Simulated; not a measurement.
**Single-point calculation, with input and output: NbN**

The run: single-point calculation of NbN (P6₃/mmc, 4 atoms in the cell). Method and program: DFT, PBE, all-electron LAPW, scalar-relativistic, no spin polarisation.

It belongs to a series of runs on one base structure; here: NiAs relaxed under pressure, LAPW. Figures and captions count atoms from 1; the log counts them from 0 in places.

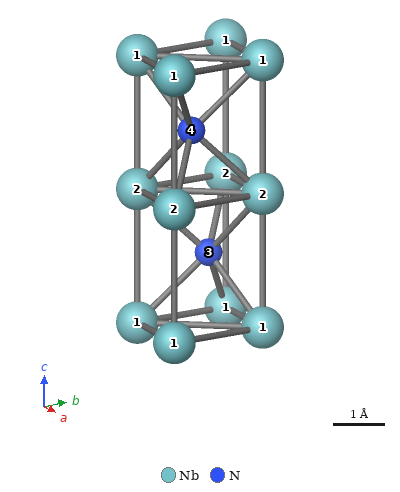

The structure (ball-and-stick view of the cell of the calculation, seen slightly off an axis; atoms are numbered from 1 in the order of the input). Near neighbours in the crystal (not all of them lie inside the picture): Nb has 6 N at 1.99 Å and 8 Nb at 2.55 to 2.69 Å; N has 6 Nb at 1.99 Å.

Input file
```yaml
crystal:
  lattice:
    - [2.5499103822, 0.0, 0.0]
    - [-1.2749551911, 2.2082871684, 0.0]
    - [0.0, 0.0, 5.3704981826]
  atoms:
    - { symbol: Nb, position: [0.0, 0.0, 0.0] }
    - { symbol: Nb, position: [0.0, 0.0, 0.5] }
    - { symbol: "N", position: [0.3333333333, 0.6666666667, 0.25] }
    - { symbol: "N", position: [0.6666666667, 0.3333333333, 0.75] }
kpoints:
  mp_grid: { grid: [12, 12, 7] }
scf:
  occupations: { method: fermi_dirac, width: 0.1 }
hamiltonian:
  xc: pbe
  pseudopotentials: { kind: all_electron, lapw: { basis_error: 0.0005 } }
output:
  forces: true
  stress: true
  eigenvalues: true
  populations: true
```

Machine: 1 thread of AMD EPYC (Zen 5), 64 GiB of memory available, shared host.

Launch command:
```bash
dft run input.yaml --threads 1 --pin off --max-ram 3584MiB --backend cpu --events-out ev --progress --plain --runs-dir out
```

What the program printed
```
Nb: projections on atomic orbitals take those of the free atom 1s2 2s2 2p6 3s2 3p6 3d10 4s2 4p6 4d4 5s1, of charge +0.00 (hamiltonian.pseudopotentials.projection_atoms)
N: projections on atomic orbitals take those of the free atom 1s2 2s2 2p3, of charge +0.00 (hamiltonian.pseudopotentials.projection_atoms)
LAPW: plane waves up to 10.369 Å⁻¹, error target 5.0e-4 eV per atom; small_component_spin mean_spin; N in spheres of 0.908 Å, 7 of its electrons in bands, Dirac shells []; Nb in spheres of 1.085 Å, 31 of its electrons in bands, Dirac shells [] (how accurate: hamiltonian.pseudopotentials.lapw.basis_error, Limitations)
Engine: dft, x86_64-unknown-linux-gnu
Pseudopotentials: kind: all_electron
Pseudopotential: Nb, LAPW, valence charge 31, lapw/all_electron/scalar/gaussian/Nb, Koelling and Harmon's equation, gaussian nucleus
Pseudopotential: N, LAPW, valence charge 7, lapw/all_electron/scalar/gaussian/N, Koelling and Harmon's equation, gaussian nucleus
Functional definition: PBE
  parameter kappa = 0.804
  parameter beta = 0.06672455060314922
  exchange = pbe_x(kappa = kappa, mu = beta*pi^2/3)
  correlation = pbe_c(beta = beta)
Crystal: 4 atoms, lattice volume = 30.241 Å³
Basis set: ecut = 409.64511254744724 eV, 587 PW (Γ), exchange–correlation at level 2
Bands: 46, of which v1, the nominal top of the filled ones, is band 38 counted from 1 (37 counted from 0)
Symmetry: 24 space group operations
Space group: P63/mmc (ITA 194), of the structure as read, at distance tolerance 3.1e-5 Å
k-points: 76 of 1008
Non-local potential: Nb, projectors of the file, none
Non-local potential: N, projectors of the file, none
Initial density: superposition of atomic densities (chi_scale 0.1, normalization cell, long waves kept (reshape's long-wave potential 0.00 eV rms))
Initial wavefunctions: plane waves of lowest kinetic energy (no species holds an atomic orbital)
Functional: x = pbe(κ = 0.804, μ = 0.2195149727645171), c = pbe(β = 0.06672455060314922)
iter 1 solved again at ethr=1.67e-2 eV; its pass at ethr=1.00e-1 eV (dr2=1.27e1 eV) is discarded
SCF iter   1: F=—  HF=-210874.434858 eV  |F-HF|=—  |Δ(HF+E_count)|=         —  Δρ=2.04e-1  dr2=1.27e1  ethr=1.67e-2  ⟨swp⟩=2.0  Hψ=24235  notcnv=0
preconditioner: auto → Kerker (q_TF=auto, 3.181 Å⁻¹)  [metal: Δε(μ)=0.041 eV  Ē_g=22.909 eV  σ=0.100 eV  W_gap=0.10  n_scr=22 (ndim 8)  ℏωp=38.2 eV  f_vac=0.000  D(μ)=0.89/eV (n_scr^D=2)]
iter 2 solved again at ethr=6.45e-4 eV; its pass at ethr=1.66e-2 eV (dr2=4.90e-1 eV) is discarded
SCF iter   2: F=—  HF=-210868.330991 eV  |F-HF|=—  |Δ(HF+E_count)|=    6.10e0  Δρ=3.98e-2  dr2=4.89e-1  ethr=6.45e-4  ⟨swp⟩=2.0  Hψ=16973  notcnv=0
SCF iter   3: F=—  HF=-210868.341434 eV  |F-HF|=—  |Δ(HF+E_count)|=         —  Δρ=4.29e-2  dr2=6.37e-1  ethr=6.43e-4  ⟨swp⟩=2.0  Hψ=10577  notcnv=0
the basis was enlarged: its passes take 412.6 KiB over the memory plan, 1 of 1 planned eigensolver slots
SCF iter   4: F=—  HF=-210868.285769 eV  |F-HF|=—  |Δ(HF+E_count)|=   5.57e-2  Δρ=7.19e-3  dr2=1.18e-2  ethr=6.43e-4  ⟨swp⟩=2.0  Hψ=10069  notcnv=0
SCF iter   5: F=—  HF=-210868.273711 eV  |F-HF|=—  |Δ(HF+E_count)|=   1.21e-2  Δρ=2.71e-3  dr2=8.88e-4  ethr=1.55e-5  ⟨swp⟩=2.0  Hψ=10240  notcnv=0
SCF iter   6: F=—  HF=-210868.272823 eV  |F-HF|=—  |Δ(HF+E_count)|=   8.88e-4  Δρ=9.60e-4  dr2=3.08e-4  ethr=1.17e-6  ⟨swp⟩=3.0  Hψ=10622  notcnv=0
SCF iter   7: F=—  HF=-210868.272781 eV  |F-HF|=—  |Δ(HF+E_count)|=   4.27e-5  Δρ=2.37e-4  dr2=1.28e-5  ethr=4.05e-7  ⟨swp⟩=2.0  Hψ=10244  notcnv=0
SCF iter   8: F=—  HF=-210868.272773 eV  |F-HF|=—  |Δ(HF+E_count)|=   8.07e-6  Δρ=6.69e-5  dr2=1.23e-6  ethr=1.68e-8  ⟨swp⟩=2.0  Hψ=10240  notcnv=0
SCF iter   9: F=—  HF=-210868.272772 eV  |F-HF|=—  |Δ(HF+E_count)|=   2.21e-7  Δρ=1.73e-5  dr2=7.57e-8  ethr=1.61e-9  ⟨swp⟩=2.0  Hψ=10244  notcnv=0
SCF iter  10: F=-210868.272772 eV  HF=-210868.272772 eV  |F-HF|=1.15e-8  |Δ(HF+E_count)|=   2.79e-8  Δρ=4.83e-6  dr2=7.61e-9  ethr=9.96e-11  ⟨swp⟩=3.0  Hψ=10490  notcnv=0
SCF 1 converged in 10 iterations: F = -210868.272772 eV  dr2 = 7.61e-9
```

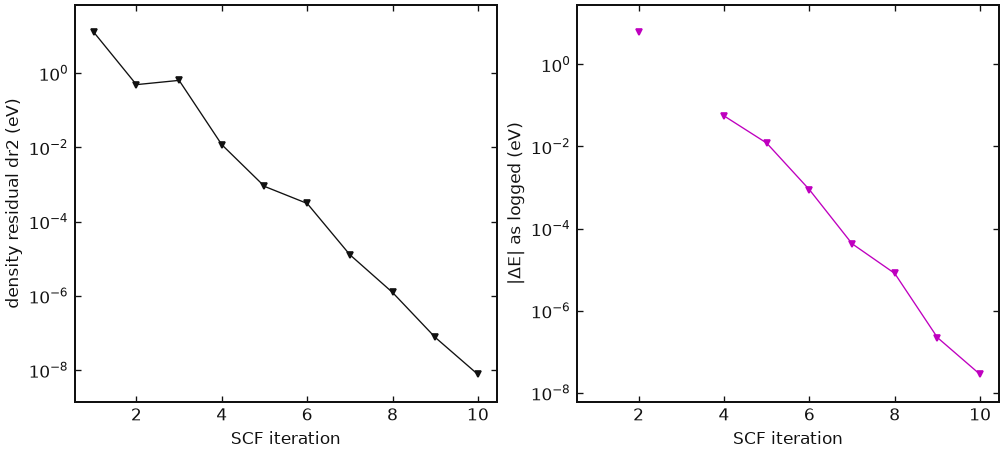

Convergence of the self-consistent field: density residual dr2 and size of the energy change against the SCF iteration. The residual falls almost steadily, with no more than small rises.

```
SCF converged after 10 iterations
Free energy (F): -210868.272772 eV
Harris-Foulkes:  -210868.272772 eV  (|F-HF|=1.15e-8)
Internal energy: -210868.244764 eV  (E = F + TS)
E sigma→0 (E₀):  -210868.258768 eV
Entropy (-TS):   -0.028008 eV (-7.002 meV/atom)
Fermi energy:    30.506463 eV
--- Per-component energies (eV) ---
  E_band       = -9590.175052
  E_kinetic    = 218184.410816
  E_xc         = -6882.160425
  E_electrostatic = -422170.495155  (all electrons and nuclei)
  E_smearing   = -0.028008  (= −TS)
  E_closure    = 0.000000  (closes the sum)
  E_atoms      = -210834.581276  (free atoms, spherical and without spin; not in F)
  Σ components = -210868.272772   (vs F -210868.272772, Δ=0.00e0)
  Basis errors (estimates in eV, not in F): energy 2.1e-4 per atom: plane waves 1.8e-4 (9.9e-5 summed), levels above the bands 8.0e-39, relativity 1.4e-8, radial functions 2.4e-5, core shells 1.2e-11; eigenvalues (radial functions only) 1.7e-6; not estimated: angular momenta, meshes, grids; target (lapw.basis_error) 5.0e-4; muffin-tin radii N 0.908 Å, Nb 1.085 Å
--- Forces (eV/Å), atoms counted from 1 ---
  atom   1  Nb     0.00000000    -0.00000000     0.00000000
  atom   2  Nb     0.00000000    -0.00000000     0.00000000
  atom   3  N      0.00000000     0.00000000     0.00000000
  atom   4  N     -0.00000000    -0.00000000     0.00000000
  max |Σ_I F_I| component: 1.39e-17 eV/Å
--- Stress (GPa, compression-positive) ---
      240.234283      -0.000000       0.000000
        0.000000     240.234283       0.000000
        0.000000       0.000000     240.127751
  P = ⅓ Tr σ = 240.1988 GPa (2401.988 kbar)
--- Band table (eV; the first three rows and the last of 76) ---
  k-point 0: bands = ["-403.4416", "-403.4416", "-345.6864", "-345.6864", "-311.3388", "-311.3388", "-311.3388", "-311.3388", "-311.3035", "-311.3035", "-160.9234", "-160.9234", "-160.9234", "-160.9234", "-160.8981", "-160.8981", "-160.8981", "-160.8981", "-160.8806", "-160.8805", "-24.8135", "-24.5189", "-2.8394", "-0.2428", "0.9796", "0.9796", "1.1829", "1.1829", "12.3255", "16.6352", "21.8897", "24.8602", "24.8602", "25.0221", "27.3634", "28.9032", "28.9032", "29.9489", "29.9489", "31.3784", "31.3784", "33.1851", "35.9072", "35.9072", "38.5628", "38.9207"]
  k-point 1: bands = ["-403.4416", "-403.4416", "-345.6864", "-345.6864", "-311.3388", "-311.3388", "-311.3388", "-311.3388", "-311.3035", "-311.3035", "-160.9234", "-160.9234", "-160.9234", "-160.9234", "-160.8981", "-160.8981", "-160.8981", "-160.8981", "-160.8806", "-160.8805", "-24.7994", "-24.5340", "-2.7313", "-0.4008", "0.9895", "0.9895", "1.1726", "1.1726", "12.5401", "16.3780", "22.1242", "24.9473", "24.9659", "24.9659", "27.4857", "28.2375", "28.2375", "30.6147", "30.6147", "31.4524", "31.4524", "32.6415", "35.8316", "35.8316", "38.6196", "38.6196"]
  k-point 2: bands = ["-403.4416", "-403.4416", "-345.6864", "-345.6864", "-311.3388", "-311.3388", "-311.3388", "-311.3388", "-311.3035", "-311.3035", "-160.9234", "-160.9234", "-160.9234", "-160.9234", "-160.8981", "-160.8981", "-160.8981", "-160.8981", "-160.8806", "-160.8806", "-24.7596", "-24.5760", "-2.4202", "-0.8207", "1.0172", "1.0172", "1.1439", "1.1439", "13.1256", "15.7203", "22.7082", "24.6614", "25.2788", "25.2788", "27.3092", "27.3092", "27.9357", "31.3974", "31.4535", "31.4535", "31.6484", "31.6484", "35.7700", "35.7700", "37.8415", "37.8415"]
  k-point 75: bands = ["-403.4416", "-403.4416", "-345.6864", "-345.6864", "-311.3388", "-311.3388", "-311.3388", "-311.3388", "-311.3035", "-311.3035", "-160.9233", "-160.9233", "-160.9233", "-160.9233", "-160.8981", "-160.8981", "-160.8981", "-160.8981", "-160.8805", "-160.8805", "-23.7633", "-23.7083", "-1.8368", "-1.8368", "-1.6935", "-1.6935", "-0.5691", "-0.1514", "14.8999", "14.8999", "21.0943", "21.0943", "24.6597", "25.0366", "25.0366", "25.8158", "30.3970", "30.3970", "33.9882", "33.9882", "34.9826", "35.5816", "36.6760", "36.6760", "42.3820", "42.3820"]
--- Löwdin populations: 4 sites ---
  site symbol       q [e]
     0     Nb     40.4318
     1     Nb     40.4318
     2      N      7.5127
     3      N      7.5127
  spilling = 0.001157 (of n_electrons = 96.000000)
```

Summary

- outcome: converged
- space group (tolerance 0.01 Å): P6₃/mmc (194)
- electrons in bands (core shells apart): 76
- free energy: −210868.2728 eV
- Fermi energy: 30.506 eV
- pressure: 240.20 GPa
- largest force (length of the vector): under 0.001 eV/Å
- wall time: 18 s
- peak memory: 0.65 GiB

The cell is under a pressure of 240 GPa at this level, so it is not at its equilibrium volume.
